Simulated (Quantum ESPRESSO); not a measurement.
# Hf2CO2 MXene, 1 layer, stepped through biaxial strain, part 4 of 7

What law, if any, do the results for Hf2CO2 MXene, 1 layer follow against biaxial strain?

Quantum ESPRESSO 7.5; plane-wave DFT, PBE, GBRV ultrasoft pseudopotentials.

So far. Step 2 (Variable-cell relaxation of the reference):  The last row is no step: it is a fresh SCF in the final cell with a new plane-wave basis, -0 meV from the row before. Step 3 (Relaxation with pw.x, -4 %): The relaxation lowers the energy by 18 meV an atom.

## (6) Bands along a path, -4 %

Bands along a path place the edges.

The input, m0.bands.in:

```
&control
  prefix = 'm0.bands'
  outdir = './out'
  pseudo_dir = './pseudo'
  calculation = 'bands'
/
&system
  ibrav = 0
  nat = 5
  ntyp = 3
  ecutwfc = 40
  ecutrho = 200
  occupations = 'smearing'
  smearing = 'fd'
  degauss = 0.002
  nbnd = 26
/
&electrons
  conv_thr = 1e-07
  mixing_beta = 0.4
  electron_maxstep = 120
  mixing_mode = 'plain'
/
ATOMIC_SPECIES
  O   15.9990  o_pbe_v1.2.uspp.F.UPF
  Hf  178.4900  hf_pbe_v1.uspp.F.UPF
  C   12.0110  c_pbe_v1.2.uspp.F.UPF
CELL_PARAMETERS angstrom
  3.14110491648000 0.00000000000000 0.00000000000000
  -1.57055245824000 2.72027665344000 0.00000000000000
  0.00000000000000 0.00000000000000 19.95294679600000
ATOMIC_POSITIONS crystal
  O   0.333333333300 0.666666666700 0.379923666000
  Hf  0.666666666700 0.333333333300 0.429960992600
  C   0.000000000000 0.000000000000 0.500000000000
  Hf  0.333333333300 0.666666666700 0.570039007400
  O   0.666666666700 0.333333333300 0.620076334000
K_POINTS crystal_b
4
  0.0000000000 0.0000000000 0.0000000000 12
  0.5000000000 0.0000000000 0.0000000000 12
  0.3333333333 0.3333333333 0.0000000000 12
  0.0000000000 0.0000000000 0.0000000000 1
```

Command:

```console
$ cp -r out/m0.scf.save out/m0.bands.save
$ cp out/m0.scf.xml out/m0.bands.xml
$ OMP_NUM_THREADS=1 mpirun -n 4 pw.x -nk 4 -in m0.bands.in > m0.bands.out
```

What it wrote:

```text
[banner, memory and clock lines left out]
Program PWSCF v.7.5 starts

          URL

     Atomic positions and unit cell read from directory:
     ./out/m0.bands.save/

     Message from routine setup:
     using ibrav=0 with symmetry is DISCOURAGED, use correct ibrav instead

     G-vector sticks info

     bravais-lattice index     =            0
     lattice parameter (alat)  =       5.9358  a.u.
     unit-cell volume          =    1150.5332 (a.u.)^3
     number of atoms/cell      =            5
     number of atomic types    =            3
     number of electrons       =        40.00
     number of Kohn-Sham states=           26
     kinetic-energy cutoff     =      40.0000  Ry
     charge density cutoff     =     200.0000  Ry
     Exchange-correlation= SLA  PW   PBE  PBE
                           (   1   4   3   4   0   0   0)

     celldm(1)=   5.935828  celldm(2)=   0.000000  celldm(3)=   0.000000
     celldm(4)=   0.000000  celldm(5)=   0.000000  celldm(6)=   0.000000

     crystal axes: (cart. coord. in units of alat)
               a(1) = (   1.000000   0.000000   0.000000 )
               a(2) = (  -0.500000   0.866025   0.000000 )
               a(3) = (   0.000000   0.000000   6.352206 )

     reciprocal axes: (cart. coord. in units 2 pi/alat)
               b(1) = (  1.000000  0.577350 -0.000000 )
               b(2) = (  0.000000  1.154701  0.000000 )
               b(3) = (  0.000000 -0.000000  0.157426 )

     PseudoPot. # 1 for O  read from file:
     ./pseudo/o_pbe_v1.2.uspp.F.UPF
     Pseudo is Ultrasoft + core correction, Zval =  6.0
     Generated by new atomic code, or converted to UPF format
     Using radial grid of  737 points,  5 beta functions with:
                l(1) =   0
                l(2) =   0
                l(3) =   1
                l(4) =   1
                l(5) =   2
     Q(r) pseudized with  8 coefficients,  rinner =    0.900   0.900   0.900
                                                       0.900   0.900

     PseudoPot. # 2 for Hf read from file:
     ./pseudo/hf_pbe_v1.uspp.F.UPF
     Pseudo is Ultrasoft + core correction, Zval = 12.0
     Generated by new atomic code, or converted to UPF format
     Using radial grid of  921 points,  8 beta functions with:
                l(1) =   0
                l(2) =   0
                l(3) =   0
                l(4) =   1
                l(5) =   1
                l(6) =   2
                l(7) =   2
                l(8) =   3
     Q(r) pseudized with  6 coefficients,  rinner =    1.200   1.200   1.200
                                                       1.200   1.200   1.200
                                                       1.200

     PseudoPot. # 3 for C  read from file:
     ./pseudo/c_pbe_v1.2.uspp.F.UPF
     Pseudo is Ultrasoft + core correction, Zval =  4.0
     Generated by new atomic code, or converted to UPF format
     Using radial grid of  721 points,  4 beta functions with:
                l(1) =   0
                l(2) =   0
                l(3) =   1
                l(4) =   1
     Q(r) pseudized with  8 coefficients,  rinner =    1.100   1.100   1.100

     atomic species   valence    mass     pseudopotential
     O                 6.00    15.99900     O ( 1.00)
     Hf               12.00   178.49000     Hf( 1.00)
     C                 4.00    12.01100     C ( 1.00)

     12 Sym. Ops., with inversion, found

   Cartesian axes

     site n.     atom                  positions (alat units)
         1        O      tau(   1) = (  -0.0000000   0.5773503   2.4133535  )
         2        Hf     tau(   2) = (   0.5000000   0.2886751   2.7312010  )
         3        C      tau(   3) = (   0.0000000   0.0000000   3.1761032  )
         4        Hf     tau(   4) = (  -0.0000000   0.5773503   3.6210054  )
         5        O      tau(   5) = (   0.5000000   0.2886751   3.9388529  )

     number of k points=    37  Fermi-Dirac smearing, width (Ry)=  0.0020
                       cart. coord. in units 2pi/alat
        k(    1) = (   0.0000000   0.0000000   0.0000000), wk =   0.0540541
        k(    2) = (   0.0416667   0.0240563   0.0000000), wk =   0.0540541
        k(    3) = (   0.0833333   0.0481125   0.0000000), wk =   0.0540541
        k(    4) = (   0.1250000   0.0721688   0.0000000), wk =   0.0540541
        k(    5) = (   0.1666667   0.0962250   0.0000000), wk =   0.0540541
        k(    6) = (   0.2083333   0.1202813   0.0000000), wk =   0.0540541
        k(    7) = (   0.2500000   0.1443376   0.0000000), wk =   0.0540541
        k(    8) = (   0.2916667   0.1683938   0.0000000), wk =   0.0540541
        k(    9) = (   0.3333333   0.1924501   0.0000000), wk =   0.0540541
        k(   10) = (   0.3750000   0.2165064   0.0000000), wk =   0.0540541
        k(   11) = (   0.4166667   0.2405626   0.0000000), wk =   0.0540541
        k(   12) = (   0.4583333   0.2646189   0.0000000), wk =   0.0540541
        k(   13) = (   0.5000000   0.2886751   0.0000000), wk =   0.0540541
        k(   14) = (   0.4861111   0.3127314   0.0000000), wk =   0.0540541
        k(   15) = (   0.4722222   0.3367877   0.0000000), wk =   0.0540541
        k(   16) = (   0.4583333   0.3608439   0.0000000), wk =   0.0540541
        k(   17) = (   0.4444444   0.3849002   0.0000000), wk =   0.0540541
        k(   18) = (   0.4305556   0.4089564   0.0000000), wk =   0.0540541
        k(   19) = (   0.4166667   0.4330127   0.0000000), wk =   0.0540541
        k(   20) = (   0.4027778   0.4570690   0.0000000), wk =   0.0540541
        k(   21) = (   0.3888889   0.4811252   0.0000000), wk =   0.0540541
        k(   22) = (   0.3750000   0.5051815   0.0000000), wk =   0.0540541
        k(   23) = (   0.3611111   0.5292377   0.0000000), wk =   0.0540541
        k(   24) = (   0.3472222   0.5532940   0.0000000), wk =   0.0540541
        k(   25) = (   0.3333333   0.5773503   0.0000000), wk =   0.0540541
        k(   26) = (   0.3055556   0.5292377   0.0000000), wk =   0.0540541
        k(   27) = (   0.2777778   0.4811252   0.0000000), wk =   0.0540541
        k(   28) = (   0.2500000   0.4330127   0.0000000), wk =   0.0540541
        k(   29) = (   0.2222222   0.3849002   0.0000000), wk =   0.0540541
        k(   30) = (   0.1944444   0.3367877   0.0000000), wk =   0.0540541
        k(   31) = (   0.1666667   0.2886751   0.0000000), wk =   0.0540541
        k(   32) = (   0.1388889   0.2405626   0.0000000), wk =   0.0540541
        k(   33) = (   0.1111111   0.1924501   0.0000000), wk =   0.0540541
        k(   34) = (   0.0833333   0.1443376   0.0000000), wk =   0.0540541
        k(   35) = (   0.0555556   0.0962250   0.0000000), wk =   0.0540541
        k(   36) = (   0.0277778   0.0481125   0.0000000), wk =   0.0540541
[...]
6.6030   7.3598

          k = 0.4583 0.2646 0.0000 (  4920 PWs)   bands (ev):

   -60.2974 -60.2914 -29.7715 -29.7018 -29.1047 -29.0137 -28.9752 -28.9507
   -17.1202 -17.0803  -8.3499  -5.3528  -4.4540  -3.3483  -3.0692  -2.8707
    -2.7477  -2.2538  -0.6152   0.1453   1.8416   4.4070   6.5967   6.7601
     6.9536   7.4118

          k = 0.5000 0.2887 0.0000 (  4904 PWs)   bands (ev):

   -60.2963 -60.2907 -29.7859 -29.7160 -29.0968 -29.0171 -28.9761 -28.9536
   -17.1178 -17.0759  -8.2924  -5.4355  -4.4488  -3.3508  -3.0634  -2.8072
    -2.7494  -2.2995  -0.6015   0.1541   1.8232   4.3913   6.6047   6.8658
     7.1260   7.3925

          k = 0.4861 0.3127 0.0000 (  4922 PWs)   bands (ev):

   -60.2962 -60.2906 -29.7836 -29.7140 -29.0961 -29.0230 -28.9751 -28.9584
   -17.1156 -17.0742  -8.2933  -5.4202  -4.4446  -3.3404  -3.0838  -2.8082
    -2.7443  -2.2946  -0.6034   0.0860   1.8864   4.4014   6.5802   6.8462
     7.0770   7.3797

          k = 0.4722 0.3368 0.0000 (  4930 PWs)   bands (ev):

   -60.2958 -60.2904 -29.7767 -29.7081 -29.0937 -29.0392 -28.9734 -28.9724
   -17.1092 -17.0694  -8.2959  -5.3745  -4.4315  -3.3100  -3.1398  -2.8116
    -2.7324  -2.2803  -0.6110  -0.0919   2.0503   4.4322   6.5000   6.7904
     6.9655   7.3421

          k = 0.4583 0.3608 0.0000 (  4932 PWs)   bands (ev):

   -60.2953 -60.2900 -29.7652 -29.6983 -29.0900 -29.0639 -28.9949 -28.9721
   -17.0991 -17.0618  -8.2997  -5.2994  -4.4090  -3.2627  -3.2210  -2.8183
    -2.7187  -2.2570  -0.6291  -0.3322   2.2700   4.4851   6.3557   6.7061
     6.8517   7.2814

          k = 0.4444 0.3849 0.0000 (  4936 PWs)   bands (ev):

   -60.2945 -60.2895 -29.7494 -29.6849 -29.0960 -29.0852 -29.0247 -28.9718
   -17.0860 -17.0520  -8.3041  -5.1964  -4.3762  -3.3174  -3.2031  -2.8304
    -2.7072  -2.2244  -0.6641  -0.5987   2.5134   4.5610   6.1630   6.6013
     6.7585   7.2000

          k = 0.4306 0.4090 0.0000 (  4944 PWs)   bands (ev):

   -60.2935 -60.2889 -29.7296 -29.6683 -29.1341 -29.0825 -29.0574 -28.9725
   -17.0709 -17.0409  -8.3084  -5.0678  -4.3330  -3.4207  -3.1368  -2.8519
    -2.7004  -2.1815  -0.8666  -0.7215   2.7624   4.6600   5.9527   6.4824
     6.6789   7.1016

          k = 0.4167 0.4330 0.0000 (  4952 PWs)   bands (ev):

   -60.2925 -60.2883 -29.7061 -29.6489 -29.1769 -29.1082 -29.0653 -28.9740
   -17.0549 -17.0294  -8.3116  -4.9167  -4.2799  -3.5242  -3.0699  -2.8894
    -2.6994  -2.1272  -1.1156  -0.8039   3.0060   4.7800   5.7475   6.3543
     6.6059   6.9903

          k = 0.4028 0.4571 0.0000 (  4962 PWs)   bands (ev):

   -60.2913 -60.2877 -29.6794 -29.6275 -29.2227 -29.1509 -29.0579 -28.9766
   -17.0390 -17.0182  -8.3129  -4.7470  -4.2185  -3.6223  -3.0113  -2.9493
    -2.7047  -2.0613  -1.3266  -0.9111   3.2367   4.9157   5.5611   6.2215
     6.5379   6.8702

          k = 0.3889 0.4811 0.0000 (  4956 PWs)   bands (ev):

   -60.2902 -60.2872 -29.6500 -29.6051 -29.2696 -29.1949 -29.0486 -28.9802
   -17.0244 -17.0082  -8.3120  -4.5642  -4.1511  -3.7104  -3.0620  -2.9449
    -2.7155  -1.9845  -1.4833  -1.0397   3.4474   5.0580   5.4029   6.0904
     6.4763   6.7458

          k = 0.3750 0.5052 0.0000 (  4958 PWs)   bands (ev):

   -60.2891 -60.2868 -29.6193 -29.5835 -29.3152 -29.2366 -29.0385 -28.9850
   -17.0118 -17.0002  -8.3088  -4.3760  -4.0809  -3.7837  -3.2024  -2.9000
    -2.7310  -1.8984  -1.5797  -1.1833   3.6297   5.1908   5.2821   5.9728
     6.4238   6.6218

          k = 0.3611 0.5292 0.0000 (  4956 PWs)   bands (ev):

   -60.2881 -60.2865 -29.5892 -29.5650 -29.3564 -29.2717 -29.0281 -28.9911
   -17.0019 -16.9946  -8.3041  -4.1966  -4.0117  -3.8332  -3.3762  -2.8611
    -2.7500  -1.8053  -1.6238  -1.3333   3.7717   5.2103   5.2852   5.8910
     6.3837   6.5051

          k = 0.3472 0.5533 0.0000 (  4958 PWs)   bands (ev):

   -60.2874 -60.2865 -29.5641 -29.5533 -29.3875 -29.2956 -29.0178 -28.9986
   -16.9951 -16.9917  -8.2994  -4.0656  -3.9493  -3.8275  -3.5628  -2.8276
    -2.7724  -1.7078  -1.6325  -1.4788   3.8602   5.1991   5.3044   5.8693
     6.3599   6.4085

          k = 0.3333 0.5774 0.0000 (  4944 PWs)   bands (ev):

   -60.2868 -60.2868 -29.5516 -29.5516 -29.3997 -29.3039 -29.0076 -29.0076
   -16.9918 -16.9918  -8.2971  -4.0322  -3.9130  -3.7280  -3.7280  -2.7982
    -2.7982  -1.6225  -1.6225  -1.5927   3.8887   5.2503   5.2503   5.8792
     6.3589   6.3589

          k = 0.3056 0.5292 0.0000 (  4970 PWs)   bands (ev):

   -60.2884 -60.2866 -29.5723 -29.5702 -29.3593 -29.2764 -29.0309 -28.9893
   -17.0009 -16.9955  -8.3133  -4.1223  -4.0581  -3.7410  -3.5048  -2.8591
    -2.7504  -1.7583  -1.5917  -1.4071   3.8072   5.0650   5.4479   5.7749
     6.4720   6.4751

          k = 0.2778 0.4811 0.0000 (  4954 PWs)   bands (ev):

   -60.2915 -60.2878 -29.5940 -29.5924 -29.2827 -29.2168 -29.0611 -28.9747
   -17.0209 -17.0120  -8.3805  -4.3103  -4.0911  -3.6670  -3.4585  -2.9013
    -2.7256  -1.7110  -1.5798  -1.2186   3.6474   4.8859   5.5664   5.5713
     6.6987   6.7929

          k = 0.2500 0.4330 0.0000 (  4934 PWs)   bands (ev):

   -60.2964 -60.2907 -29.5927 -29.5864 -29.2002 -29.1479 -29.0980 -28.9649
   -17.0504 -17.0403  -8.5137  -4.3379  -4.1497  -3.6054  -3.5557  -2.9103
    -2.7369  -1.5908  -1.5205  -1.0372   3.4856   4.7309   5.3641   5.5761
     6.8782   7.1474

          k = 0.2222 0.3849 0.0000 (  4914 PWs)   bands (ev):

   -60.3028 -60.2952 -29.5600 -29.5454 -29.1412 -29.1198 -29.0800 -28.9594
   -17.0888 -17.0804  -8.7005  -4.2555  -4.2279  -3.6651  -3.5440  -2.9333
    -2.7855  -1.6100  -1.2712  -0.8492   3.3498   4.5710   5.2278   5.5305
     6.9512   7.2166

          k = 0.1944 0.3368 0.0000 (  4914 PWs)   bands (ev):

   -60.3106 -60.3011 -29.4959 -29.4700 -29.1882 -29.0464 -29.0217 -28.9539
   -17.1360 -17.1336  -8.9078  -4.3816  -4.0675  -3.7571  -3.4596  -3.0004
    -2.8501  -1.6091  -0.9942  -0.6454   3.2460   4.3791   5.2021   5.4770
     6.8656   6.9723

          k = 0.1667 0.2887 0.0000 (  4920 PWs)   bands (ev):

   -60.3193 -60.3080 -29.4061 -29.3655 -29.2372 -28.9909 -28.9816 -28.9309
   -17.2017 -17.1924  -9.1015  -4.4861  -3.9660  -3.8490  -3.3612  -3.1201
    -2.8882  -1.5297  -0.6842  -0.4365   3.1772   4.1743   5.2765   5.4335
     6.5435   6.5874

          k = 0.1389 0.2406 0.0000 (  4886 PWs)   bands (ev):

   -60.3284 -60.3153 -29.3017 -29.2862 -29.2399 -28.9849 -28.9266 -28.8900
   -17.2846 -17.2574  -9.2575  -4.5594  -3.9471  -3.9317  -3.3347  -3.2800
    -2.8931  -1.2797  -0.3371  -0.2546   3.1558   3.9959   5.3902   5.3988
     5.9711   6.1710

          k = 0.1111 0.1925 0.0000 (  4886 PWs)   bands (ev):

   -60.3370 -60.3226 -29.3305 -29.2024 -29.1077 -28.9743 -28.8821 -28.8517
   -17.3780 -17.3280  -9.3663  -4.6297  -3.9652  -3.9603  -3.4525  -3.3769
    -2.9542  -0.8219  -0.1751   0.0631   3.1976   3.8680   5.2219   5.4928
     5.4974   5.7753

          k = 0.0833 0.1443 0.0000 (  4880 PWs)   bands (ev):

   -60.3446 -60.3291 -29.3687 -29.1367 -28.9818 -28.9371 -28.8479 -28.8213
   -17.4729 -17.3980  -9.4302  -4.7268  -3.9774  -3.8977  -3.6059  -3.4361
    -3.0967  -0.2254  -0.2052   0.4599   3.3042   3.7854   4.7253   5.3689
     5.4472   5.5857

          k = 0.0556 0.0962 0.0000 (  4852 PWs)   bands (ev):

   -60.3505 -60.3341 -29.3979 -29.1123 -28.8775 -28.8764 -28.8237 -28.7997
   -17.5559 -17.4585  -9.4603  -4.8341  -3.9573  -3.8009  -3.6862  -3.4886
    -3.2813  -0.3397   0.4064   0.8197   3.4493   3.7225   4.2276   5.2961
     5.3184   5.5155

          k = 0.0278 0.0481 0.0000 (  4844 PWs)   bands (ev):

   -60.3543 -60.3374 -29.4162 -29.1068 -28.8255 -28.8133 -28.8047 -28.7870
   -17.6130 -17.4999  -9.4707  -4.9150  -3.9000  -3.8321  -3.5916  -3.5239
    -3.4587  -0.4940   0.9428   1.0781   3.5786   3.6734   3.8221   5.2383
     5.2436   5.3592

          k = 0.0000 0.0000 0.0000 (  4845 PWs)   bands (ev):

   -60.3556 -60.3385 -29.4225 -29.1062 -28.8061 -28.8061 -28.7831 -28.7831
   -17.6334 -17.5147  -9.4727  -4.9448  -3.8543  -3.8543  -3.5486  -3.5357
    -3.5357  -0.5625   1.1732   1.1732   3.6227   3.6539   3.6539   5.2160
     5.2160   5.3028

     XML data file, pseudopotentials, collected wavefunctions

                                        0.00s GPU  (     396 calls)
```

Run time: 18 s. Hardware: 4 MPI ranks of Arm Neoverse V1, shared host; peak memory 0.35 GiB; 70 s of CPU time.

Numbers from this step:

| Item | Value |
| --- | --- |
| gap by band count | 0.6500 eV |

Band numbers count within the set of bands kept for display. Electronic bands along the path, in eV, zero at the highest filled level of the SCF mesh; v1 is the highest filled band, c1 the lowest empty one:

| point | v4 | v3 | v2 | v1 | c1 | c2 | c3 | c4 |
| --- | --- | --- | --- | --- | --- | --- | --- | --- |
| Γ | -4.71 | -1.74 | 0.00 | 0.00 | 2.45 | 2.48 | 2.48 | 4.04 |
| M | -3.92 | -3.47 | -1.77 | -1.02 | 0.65 | 3.22 | 5.43 | 5.69 |
| K | -3.97 | -2.80 | -2.80 | -2.77 | 2.72 | 4.08 | 4.08 | 4.71 |
| Γ | -4.71 | -1.74 | 0.00 | 0.00 | 2.45 | 2.48 | 2.48 | 4.04 |

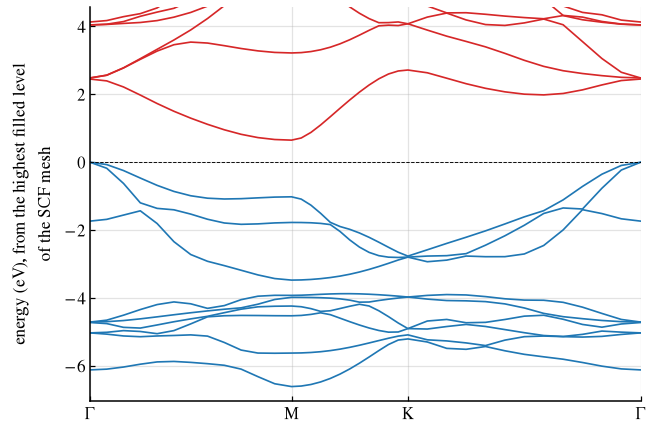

Electronic bands along the path; lines of filled and empty bands in two colours.

Along this path the valence top lies at Γ and the conduction bottom at M.

(Continued in part 5 of 7.)

[Logs are printed without paths, hosts, clocks, repeated set-up lines and the standing remarks that a program may print on its own settings, such as how far it seeks lower states.]

[Hosts, paths, dates, database ids (printed as entryN), source tags and the programs' standing remarks are cut or masked in the printed files.]

[Maps of the electrostatic potential energy from the unnamed code leave out the sawtooth potential of an applied field or a dipole correction, so their vacuum need not be flat; planar profiles and work functions include it.]
